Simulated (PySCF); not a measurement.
# C4H4F3OSe−: runs on many settings, part 2 of 2

PySCF 2.14.0. Atoms count from 0. The steps go on from the part before.

## 4. Nuclear shieldings: PW91/6-311G**

Job settings and geometry (Å):

```
{"job": {"kind": "nmr", "xc": "PW91", "basis": "6-311G**", "pop": false}, "charge": -1, "multiplicity": 1}
C      2.026171    -0.499757     0.453379
O      0.690764    -0.100000     0.618612
C      0.087902     0.281162    -0.574988
Se     0.004027    -1.133998    -1.959500
C     -1.304293     0.706923    -0.295391
F     -1.723695     1.825298    -0.929197
C     -2.169059     0.093003     0.502294
F     -1.931247    -0.991793     1.223570
F     -3.424041     0.517796     0.731785
H      2.375095    -0.837333     1.427899
H      2.643962     0.337941     0.100128
H      2.093626    -1.316990    -0.271015
H      0.626399     1.118233    -1.045303
```

Method: GIAO PW91/6-311G** NMR shielding, non-relativistic, gas phase.

Output:

```text
coarse grid: 59024 points
cycle   1  E = -2931.0014757607  dE = -1.580e+00  |g| = 2.177e+00  |ddm| = 3.283e+00
cycle   2  E = -2930.4467066085  dE =  5.548e-01  |g| = 2.050e+00  |ddm| = 3.184e+00
cycle   3  E = -2930.9404144813  dE = -4.937e-01  |g| = 1.190e+00  |ddm| = 3.009e+00
cycle   4  E = -2931.2128457752  dE = -2.724e-01  |g| = 2.644e-01  |ddm| = 1.006e+00
cycle   5  E = -2931.2160228241  dE = -3.177e-03  |g| = 1.815e-01  |ddm| = 3.412e-01
cycle   6  E = -2931.2231899260  dE = -7.167e-03  |g| = 5.837e-02  |ddm| = 2.006e-01
cycle   7  E = -2931.2238919159  dE = -7.020e-04  |g| = 1.822e-02  |ddm| = 6.109e-02
cycle   8  E = -2931.2239562498  dE = -6.433e-05  |g| = 3.796e-03  |ddm| = 1.886e-02
cycle   9  E = -2931.2239588315  dE = -2.582e-06  |g| = 1.592e-03  |ddm| = 4.754e-03
final grid: 125416 points
cycle  10  E = -2931.2240994755  dE =  2.123e-06  |g| = 3.515e-03  |ddm| = 6.992e-03
cycle  11  E = -2931.2240872212  dE =  1.225e-05  |g| = 8.169e-03  |ddm| = 1.257e-02
cycle  12  E = -2931.2241021978  dE = -1.498e-05  |g| = 6.826e-04  |ddm| = 8.843e-03
cycle  13  E = -2931.2241022909  dE = -9.308e-08  |g| = 6.974e-05  |ddm| = 6.443e-04
cycle  14  E = -2931.2241022918  dE = -9.040e-10  |g| = 1.751e-05  |ddm| = 7.321e-05
converged SCF energy = -2931.2241022918

GIAO shielding tensors (ppm)
atom      isotropic    diamagn.    paramagn.     s11        s22        s33       span
  0 C      130.426     241.922    -111.496     95.670    115.334    180.273     84.603
  1 O      273.414     393.453    -120.039    199.139    280.164    340.939    141.800
  2 C       94.589     242.981    -148.391     41.659     93.915    148.195    106.536
  3 Se    1492.845    3001.432   -1508.587    788.732   1153.818   2535.984   1747.253
  4 C       35.067     256.874    -221.807     -0.547     19.391     86.358     86.905
  5 F      349.092     466.341    -117.249    301.131    369.724    376.421     75.289
  6 C       26.058     251.032    -224.974     -6.528     30.682     54.020     60.548
  7 F      282.081     476.895    -194.814    245.551    275.267    325.425     79.874
  8 F      283.244     465.576    -182.333    257.564    288.342    303.825     46.262
  9 H       29.172      29.940      -0.767     25.315     27.354     34.848      9.533
 10 H       29.967      29.518       0.449     25.607     26.991     37.302     11.695
 11 H       26.105      29.029      -2.924     20.606     27.350     30.358      9.753
 12 H       25.503      30.744      -5.241     18.446     24.853     33.210     14.764
```

Run time: 42 s. Hardware: 1 thread of AMD EPYC 7R13, shared host; peak memory 0.83 GiB.

This run: δ C6 159.5, C4 150.5, C2 91.0, C0 55.2, H12 6.54, H9 3.63 ppm (means over like atoms).

## 5. Shielding tensors: KT2/aug-cc-pVDZ

Settings changed since step 4:

```diff
@@ -1,2 +1,2 @@
-{"job": {"kind": "nmr", "xc": "PW91", "basis": "6-311G**", "pop": false}, "charge": -1, "multiplicity": 1}
+{"job": {"kind": "nmr", "xc": "KT2", "basis": "aug-cc-pVDZ", "pop": true, "scf": {"aux": "def2-universal-jkfit", "guess": "huckel"}}, "charge": -1, "multiplicity": 1}
 C      2.026171    -0.499757     0.453379
```

Level: GIAO KT2/aug-cc-pVDZ NMR shielding, non-relativistic, gas phase.

Output:

```text
final grid: 125416 points
cycle   1  E = -2933.0904790425  dE =  1.184e+01  |g| = 7.862e+00  |ddm| = 3.584e+01
cycle   2  E = -2896.0476132834  dE =  3.704e+01  |g| = 9.461e+00  |ddm| = 4.121e+02
cycle   3  E = -2932.9649559939  dE = -3.692e+01  |g| = 5.998e+00  |ddm| = 4.119e+02
cycle   4  E = -2937.2916314042  dE = -4.327e+00  |g| = 5.246e+00  |ddm| = 1.957e+01
cycle   5  E = -2945.3150288578  dE = -8.023e+00  |g| = 2.864e+00  |ddm| = 1.456e+01
cycle   6  E = -2943.8868528733  dE =  1.428e+00  |g| = 2.938e+00  |ddm| = 1.184e+01
cycle   7  E = -2947.6875467103  dE = -3.801e+00  |g| = 1.248e+00  |ddm| = 8.767e+00
cycle   8  E = -2948.0677252717  dE = -3.802e-01  |g| = 6.214e-01  |ddm| = 4.081e+00
cycle   9  E = -2948.1115567751  dE = -4.383e-02  |g| = 5.240e-01  |ddm| = 1.974e+00
cycle  10  E = -2948.1709148382  dE = -5.936e-02  |g| = 2.754e-01  |ddm| = 1.365e+00
cycle  11  E = -2948.1862221339  dE = -1.531e-02  |g| = 8.918e-02  |ddm| = 6.017e-01
cycle  12  E = -2948.1886504966  dE = -2.428e-03  |g| = 4.295e-02  |ddm| = 3.441e-01
cycle  13  E = -2948.1889674945  dE = -3.170e-04  |g| = 1.790e-02  |ddm| = 1.022e-01
cycle  14  E = -2948.1890423761  dE = -7.488e-05  |g| = 2.803e-03  |ddm| = 4.483e-02
cycle  15  E = -2948.1890442040  dE = -1.828e-06  |g| = 7.642e-04  |ddm| = 8.794e-03
cycle  16  E = -2948.1890443185  dE = -1.145e-07  |g| = 3.445e-04  |ddm| = 2.402e-03
cycle  17  E = -2948.1890443407  dE = -2.214e-08  |g| = 9.083e-05  |ddm| = 7.891e-04
cycle  18  E = -2948.1890443416  dE = -9.377e-10  |g| = 6.958e-05  |ddm| = 4.309e-04
cycle  19  E = -2948.1890443428  dE = -1.161e-09  |g| = 3.030e-05  |ddm| = 1.878e-04
cycle  20  E = -2948.1890443429  dE = -1.146e-10  |g| = 1.678e-05  |ddm| = 7.306e-05
converged SCF energy = -2948.1890443429

GIAO shielding tensors (ppm)
atom      isotropic    diamagn.    paramagn.     s11        s22        s33       span
  0 C      144.480     190.390     -45.910    113.376    128.787    191.277     77.901
  1 O      275.143     363.935     -88.792    209.661    280.418    335.350    125.689
  2 C      111.516     226.424    -114.908     61.213    111.643    161.692    100.479
  3 Se    1676.256    2993.270   -1317.014   1120.072   1356.988   2551.708   1431.636
  4 C       59.366     225.271    -165.905     29.943     44.322    103.833     73.889
  5 F      352.920     483.339    -130.419    313.463    364.354    380.942     67.479
  6 C       49.483     254.041    -204.558     21.579     50.679     76.191     54.611
  7 F      292.505     469.832    -177.327    253.211    289.937    334.366     81.155
  8 F      288.160     474.832    -186.672    255.365    297.539    311.576     56.212
  9 H       28.717      32.690      -3.972     24.865     27.078     34.209      9.344
 10 H       29.534      27.248       2.286     25.037     26.494     37.070     12.033
 11 H       25.724      25.403       0.321     20.534     26.695     29.944      9.410
 12 H       24.899      33.014      -8.115     17.612     24.162     32.923     15.311
```

Run time: 94 s. Hardware: 1 thread of AMD EPYC 7R13, shared host; peak memory 0.82 GiB.

In short: δ C6 146.5, C4 136.6, C2 84.4, C0 51.5, H12 6.91, H9 3.82 ppm (means over like atoms).

## 6. Shielding tensors: BHandHLYP/STO-3G

Settings changed since step 5:

```diff
@@ -1,2 +1,2 @@
-{"job": {"kind": "nmr", "xc": "KT2", "basis": "aug-cc-pVDZ", "pop": true, "scf": {"aux": "def2-universal-jkfit", "guess": "huckel"}}, "charge": -1, "multiplicity": 1}
+{"job": {"kind": "nmr", "xc": "BHandHLYP", "basis": "STO-3G", "pop": true, "scf": {"conv": 0.001, "max_cycle": 53}}, "charge": -1, "multiplicity": 1}
 C      2.026171    -0.499757     0.453379
```

Level: GIAO BHandHLYP/STO-3G NMR shielding, non-relativistic, gas phase.

Output:

```text
final grid: 125416 points
cycle   1  E = -2896.6053813543  dE = -1.392e+00  |g| = 8.328e-01  |ddm| = 5.012e+00
cycle   2  E = -2896.2118866464  dE =  3.935e-01  |g| = 1.148e+00  |ddm| = 3.784e+00
cycle   3  E = -2896.9199689012  dE = -7.081e-01  |g| = 2.141e-01  |ddm| = 3.010e+00
cycle   4  E = -2896.9419685304  dE = -2.200e-02  |g| = 6.607e-02  |ddm| = 4.631e-01
cycle   5  E = -2896.9442574218  dE = -2.289e-03  |g| = 2.394e-02  |ddm| = 1.690e-01
cycle   6  E = -2896.9444831646  dE = -2.257e-04  |g| = 8.865e-03  |ddm| = 5.628e-02
converged SCF energy = -2896.9444831646

GIAO shielding tensors (ppm)
atom      isotropic    diamagn.    paramagn.     s11        s22        s33       span
  0 C      194.114     246.892     -52.778    168.527    179.048    234.767     66.240
  1 O      385.318     378.968       6.350    333.024    383.135    439.796    106.771
  2 C      169.070     249.024     -79.954    122.458    175.472    209.280     86.822
  3 Se    2248.132    2982.436    -734.304   1815.961   2081.330   2847.104   1031.143
  4 C      124.109     257.847    -133.738     80.538    115.036    176.753     96.215
  5 F      403.513     453.701     -50.188    336.787    380.916    492.836    156.049
  6 C      116.967     259.185    -142.218     84.064    122.112    144.725     60.661
  7 F      394.099     454.409     -60.311    326.290    391.356    464.650    138.359
  8 F      392.318     452.185     -59.867    326.508    388.474    461.974    135.466
  9 H       32.210      30.833       1.376     27.316     29.042     40.271     12.956
 10 H       32.773      31.336       1.437     28.134     29.915     40.269     12.135
 11 H       30.643      30.727      -0.083     24.499     32.228     35.202     10.704
 12 H       31.990      33.500      -1.511     27.878     30.041     38.050     10.172
```

Wall time 5.8 s (1 thread of AMD EPYC 7R13, shared host); peak memory 0.72 GiB.

It converged, yet the result is unsound: the SCF threshold of 0.001 Eh is far too loose; the basis STO-3G is minimal. Its shieldings differ from those of step 4 (PW91/6-311G**) by up to 755 ppm (Se3).

## 7. Comparing the runs: NMR shifts

Isotropic shieldings (ppm) of some atoms, chosen among heavy atoms and hydrogens apart, means over like atoms, with basis size and wall time:

```tsv
run	C6	C4	C2	H12	H9	O1	Se3	functions	time
mPW1PW91/pcSseg-1 in chloroform	22.1	32.9	103.7	25.89	28.11	296.3	1717	197	45 s
PW91/6-311G**	26.1	35.1	94.6	25.50	28.41	273.4	1493	212	42 s
KT2/aug-cc-pVDZ	49.5	59.4	111.5	24.90	27.99	275.1	1676	256	94 s
```

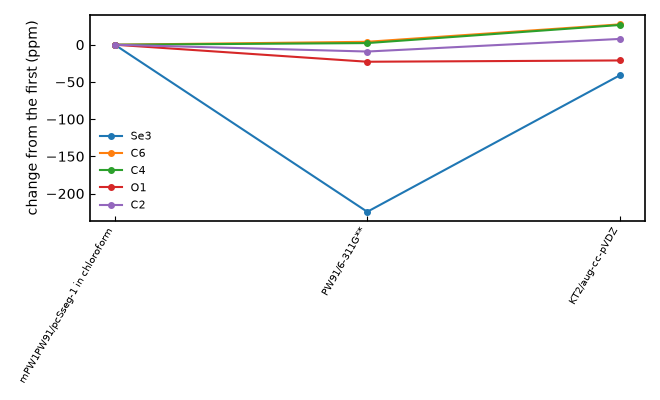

How five of the tabulated atoms move from run to run.

## 8. Outcome

The summary covers parts 1 to 2.

| quantity | value |
| --- | --- |
| largest coupling of the table (PBE0/def2-SVP) | 1J(C,F) C6–F7, -435.9 Hz |
| 13C shifts against TMS (mPW1PW91/pcSseg-1, chloroform) | 164.6, 153.9, 83.0, 56.0 ppm |
| 1H shifts against TMS (mPW1PW91/pcSseg-1, chloroform, means over atoms taken as alike) | 5.86, 3.64 ppm |
| shieldings of O, Se, F (mPW1PW91/pcSseg-1, chloroform) | O1 296.3, Se3 1717.4, F8 291.1, F7 296.6, F5 362.9 ppm |
| range of the shielding of Se3 | 1493 to 1717 ppm |
| property runs in this session | 5, of which 0 failed and 1 gave unsound results |

Single values in the summary come from the first sound run of each kind (PBE0/def2-SVP; mPW1PW91/pcSseg-1), which need not be the best level. In the run at PBE0/def2-SVP, the largest coupling of the table is C6–F7, -435.9 Hz, of which the Fermi-contact term gives -417.2 Hz. Couplings across rotatable bonds belong to this one conformer; where others are populated, the observed values are averages. Density functionals describe couplings to fluorine poorly, F–F couplings above all, so those rows are rough. At mPW1PW91/pcSseg-1: The widest tensor belongs to Se3: span 1635 ppm, with a paramagnetic part of -1285 ppm. In ppm, Se3 moves most: its shielding spreads over 225 ppm, from 1493 (PW91/6-311G**) to 1717 (mPW1PW91/pcSseg-1 in chloroform). Spin-orbit coupling is left out, which matters for shieldings and couplings at and beside the heavy atoms. Couplings from bases without tight functions are rough. At PBE0/def2-SVP the HOMO lies above zero (+0.13 eV), as often for anions in the gas phase: self-interaction error lifts it, or the electron is held by the finite basis alone; counter-ions and solvent are missing.
